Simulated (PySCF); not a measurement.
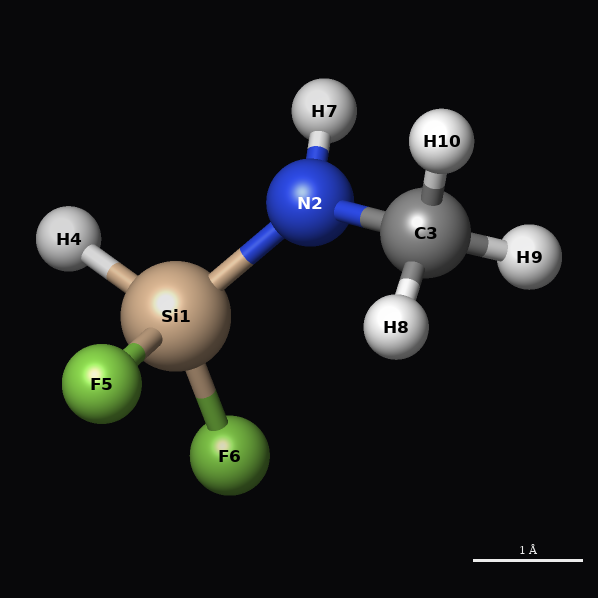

The computed structure is the end point of a PBE0-D4/def2-TZVP optimisation. No frequency run is at hand to confirm it as a minimum.

Q: Describe the coordination of atom 2.

A: N2 has 3 neighbours (Si1 at 1.68, C3 at 1.45, H7 at 1.01 Å); the arrangement is trigonal planar.

Q: Describe the coordination of atom 1.

A: Si1 has 4 neighbours (N2 at 1.68, H4 at 1.47, F5 at 1.59, F6 at 1.59 Å); the arrangement is tetrahedral.

Q: Describe the coordination of atom 3.

A: C3 has 4 neighbours (N2 at 1.45, H8 at 1.09, H9 at 1.09, H10 at 1.09 Å); the arrangement is tetrahedral.

Q: What is the dihedral angle F5–Si1–N2–C3?

A: 49° in size, that is gauche.

Time and hardware: the PBE0-D4/def2-TZVP run behind this (10 atoms in its input) took 23 min of wall time on 4 threads of Intel Xeon at 2.5 GHz. The host was shared, so the time is rough.
